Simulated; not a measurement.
# States layer by layer in Y₂C(OH)₂ MXene monolayer

The density of states of Y₂C(OH)₂ MXene monolayer, projected onto the atoms of each layer (PBE-D3(BJ), 18 × 18 k-points in the plane). Symbols along the top name the layers, the dashed line is the valence edge. The brightest or darkest 1 % of values share one colour.

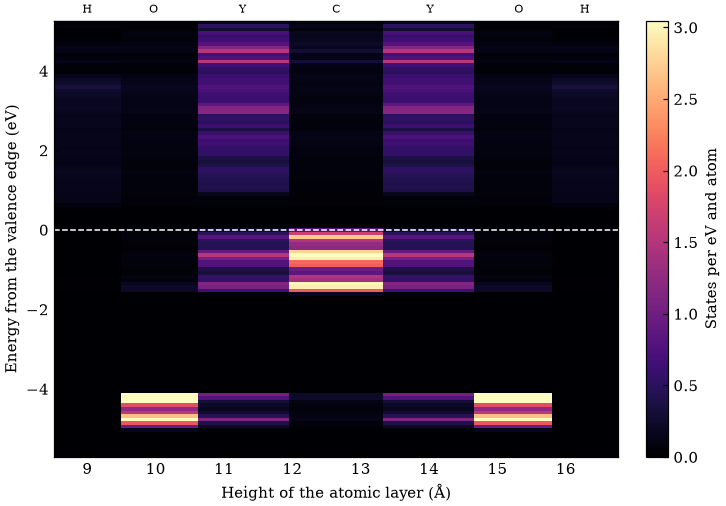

On this mesh of k-points the gap is 0.46 eV, and no layer has states in it. In the top 1 eV of the valence band the C layer at 12.6 Å has the most states per atom (2.09 per eV), in the lowest 1 eV of the conduction band the Y layers at 11.3 and 14.0 Å (0.24). Whether such a sheet can be made isn't tested here.

Unless a measurement is named, the values are calculated.

Run time: 23 s on 2 threads of Arm Neoverse V2, shared host (SCF, bands and DOS, PBE-D3(BJ), Y2H2CO2, 7 atoms, k-mesh 18×18×1, cutoff 420 eV).
